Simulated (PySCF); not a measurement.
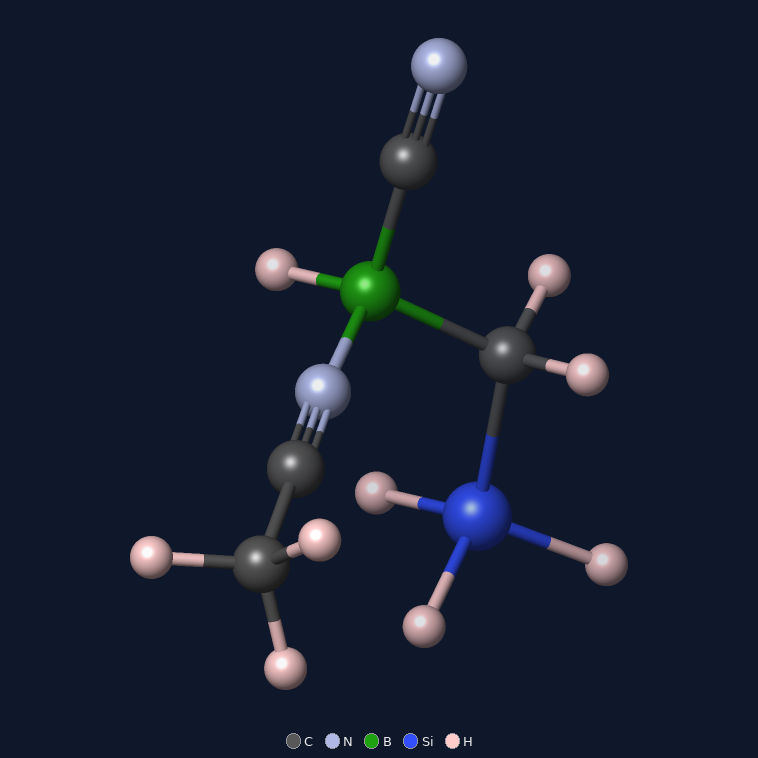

Computed geometry: GFN2-xTB optimisation. No frequency run is at hand to confirm it as a minimum. Method: B3LYP/def2-SVPD, gas phase (PySCF 2.14.0). Excitations: vertical, linear response.

What does the calculation give?

The species is C₄H₉BN₂Si (`CC#[N+][B@@H-](C#N)C[SiH3]`).
- dipole moment: 8.76 D
- HOMO energy (Kohn–Sham orbital): −7.66 eV
- LUMO energy (Kohn–Sham orbital): −1.57 eV
- HOMO–LUMO gap: 6.09 eV
- mean static polarisability: 104.0 bohr³
- lowest vertical singlet excitation: 5.16 eV
- its oscillator strength: 0.003
- brightest of the 8 lowest singlets: 5.42 eV
- its oscillator strength: 0.05

The geometry is semi-empirical. Around B, Si such bond lengths and angles can be off by a tenth of an ångström or more and by several degrees, and values that hang on the shape move with them.

Cost: the TDDFT B3LYP/def2-SVPD run behind this (17 atoms in its input) took 71 s (wall time) on one thread of Arm Neoverse V1, with a peak memory of 1 GiB. The host was shared, so the time is rough.
